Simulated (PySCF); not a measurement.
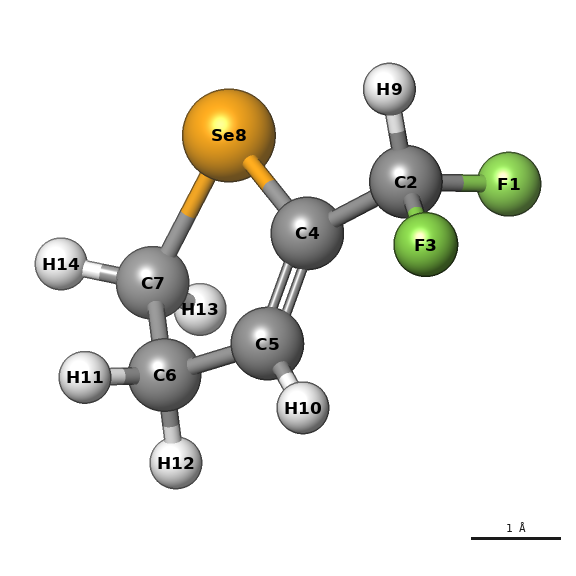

Atoms carry their numbers in the input. Geometry: an end point of a reaction path computed with GFN2-xTB.

**What is the geometry at C5?**

C5 has 3 neighbours (C4 at 1.33, C6 at 1.50, H10 at 1.08 Å); the arrangement is trigonal planar.

**What is the geometry at C4?**

C4 has 3 neighbours (C2 at 1.49, C5 at 1.33, Se8 at 1.91 Å); the arrangement is trigonal planar.

**How are the neighbours of atom 7 arranged?**

C7 has 4 neighbours (C6 at 1.53, Se8 at 1.98, H13 at 1.09, H14 at 1.09 Å); the arrangement is tetrahedral.

**How are the neighbours of atom 6 arranged?**

C6 has 4 neighbours (C5 at 1.50, C7 at 1.53, H11 at 1.09, H12 at 1.09 Å); the arrangement is tetrahedral.

**What is the dihedral angle C5–C6–C7–Se8?**

24° in size, that is syn (eclipsed).

Timing: the PBE0/pcSseg-1 NMR shielding run behind this (14 atoms in its input) took 33 s (wall time) on one thread of Intel Xeon at 2.6 GHz, with a peak memory of 0.9 GiB. The host was shared with other jobs, which can slow a run.
